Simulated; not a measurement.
# GaBH3ClO: frequency calculation

GaBH3ClO, SMILES O[B](Cl)[GaH2], computed with PBE/def2-SVP, RKS.

The geometry was optimised with PBE/def2-SVP. Figures and captions count atoms from 1; the log counts them from 0 in places.

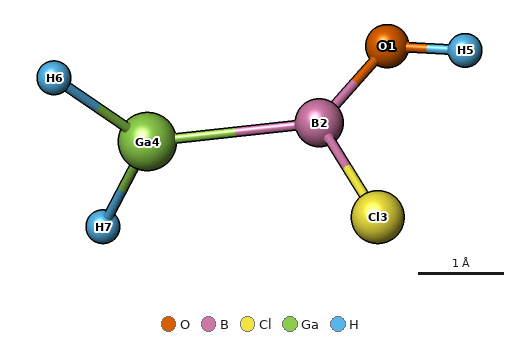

The structure (ball-and-stick view, seen at a tilt; atoms are numbered from 1 in the order of the input). Sticks mark near contacts.

**Key numbers**

```tsv
quantity	value
outcome	converged
total energy	−2485.925494 hartree
basis functions	93
largest force	0.002 eV/Å
zero-point energy	0.032179 hartree
dipole moment	1.88 D
wavenumbers, lowest and highest	99 and 3634 cm⁻¹
hardware	1 thread of Arm Neoverse V2, 24 GiB of memory available, shared host
wall time	72 s
peak memory	0.13 GiB
```

**Input**
```yaml
crystal:
  periodic: [false, false, false]
  atoms:
    - {symbol: O, position_ang: [-0.866058, -1.249095, 0.947409]}
    - {symbol: B, position_ang: [-0.051208, -0.664327, 0.039687]}
    - {symbol: Cl, position_ang: [0.907264, -1.708482, -1.074854]}
    - {symbol: Ga, position_ang: [0.196890, 1.403984, -0.185033]}
    - {symbol: H, position_ang: [-0.846049, -2.228014, 0.898487]}
    - {symbol: H, position_ang: [-0.679768, 2.247198, -1.204921]}
    - {symbol: H, position_ang: [1.338729, 2.198837, 0.579226]}
basis:
  gaussian: {orbitals: def2-SVP}
magnetization: {spin_polarized: false}
hamiltonian: {xc: {name: PBE}}
phonons: {temperatures: {t_min: 298.15, t_max: 298.15, t_step: 1}}
```

Run as:
```bash
dft run run.yaml --threads 1 --pin off --max-ram 3480MiB --events-out events.jsonl --progress --plain --runs-dir runs
```

**Output**
```
Functional definition: PBE
  name "PBE"
  parameter kappa = 0.804
  parameter beta = 0.06672455060314922
  exchange = pbe_x(kappa = kappa, mu = beta*pi^2/3)
  correlation = pbe_c(beta = beta)
1021 factors; their error is unknown
mean field evaluation 1: about -67639.7462 eV, gradient 5.8e1 eV
mean field evaluation 2: about -67611.1397 eV, gradient 1.3e2 eV
mean field evaluation 4: about -67645.3946 eV, gradient 9.2e0 eV
mean field evaluation 8: about -67645.5222 eV, gradient 1.9e-1 eV
mean field evaluation 16: about -67645.4788 eV, gradient 2.8e-5 eV
mean field -67645.47876970 eV, -2485.9254930341 hartree, gradient 2.8e-5 eV, S^2 0.000000; 0 other end points of the search recorded, 0 dependent functions left out
the calculation of the forces begins
reference -67645.47880836 eV, -2485.9254944549 hartree; 32, 32 occupied and 61, 61 virtual orbitals, 1021 factors
these checks for a lower state are left out or cut short: stability, starts, cluster_reference, orbital_swaps, neighbouring_geometries, increment
1021 factors; their error is unknown
mean field -67645.47871473 eV, -2485.9254910139 hartree, gradient 6.3e-7 eV, S^2 0.000000; 0 other end points of the search recorded, 0 dependent functions left out
[... from here on the field's lines of each further geometry are left out, up to the last ...]
the calculation of the forces begins
reference -67645.47879602 eV, -2485.9254940012 hartree; 32, 32 occupied and 61, 61 virtual orbitals, 1021 factors
these checks for a lower state are left out or cut short: stability, starts, cluster_reference, orbital_swaps, neighbouring_geometries, increment
1021 factors; their error is unknown
mean field -67645.47875968 eV, -2485.9254926659 hartree, gradient 2.9e-6 eV, S^2 0.000000; 0 other end points of the search recorded, 0 dependent functions left out
the calculation of the forces begins
reference -67645.47879834 eV, -2485.9254940867 hartree; 32, 32 occupied and 61, 61 virtual orbitals, 1021 factors
Total energy: -67645.47880836 eV, -2485.9254944549 hartree
Atom 0 at    -0.866058    -1.249095     0.947409 Å, force     0.000857     0.000033    -0.000733 eV/Å
Atom 1 at    -0.051208    -0.664327     0.039687 Å, force    -0.001247    -0.000211     0.001751 eV/Å
Atom 2 at     0.907264    -1.708482    -1.074854 Å, force     0.001087    -0.000747    -0.001168 eV/Å
Atom 3 at     0.196890     1.403984    -0.185033 Å, force    -0.000244     0.000482    -0.000167 eV/Å
Atom 4 at    -0.846049    -2.228014     0.898487 Å, force    -0.000554     0.000521     0.000206 eV/Å
Atom 5 at    -0.679768     2.247198    -1.204921 Å, force     0.000523    -0.000091     0.000573 eV/Å
Atom 6 at     1.338729     2.198837     0.579226 Å, force    -0.000422     0.000012    -0.000464 eV/Å
Dipole moment:    -0.124506    -0.347164     0.131732 e Å
Vibrations: 98.66 123.16 250.53 253.97 431.03 504.44 554.97 626.19 731.05 759.51 1056.91 1336.44 1880.36 1883.58 3634.27 cm⁻¹, zero-point energy 0.875643 eV
```

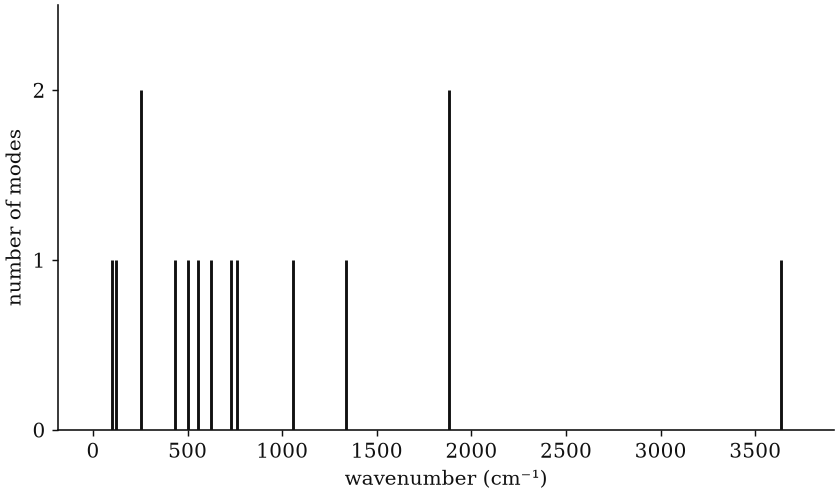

Harmonic vibrational wavenumbers from the force constants; neighbouring modes closer than 16 cm⁻¹ are counted in one stick. 15 modes from 99 to 3634 cm⁻¹, none imaginary.

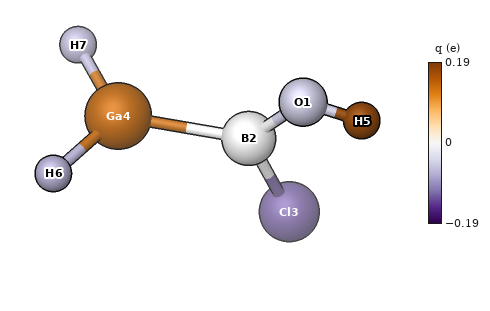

Mulliken charges, as the colour of each atom (ball-and-stick view, seen at a tilt; atoms are numbered from 1 in the order of the input; Mulliken charges depend strongly on the basis). By element: O −0.05, B 0.00, Cl −0.13, Ga +0.14 and H −0.07 to +0.18 e.
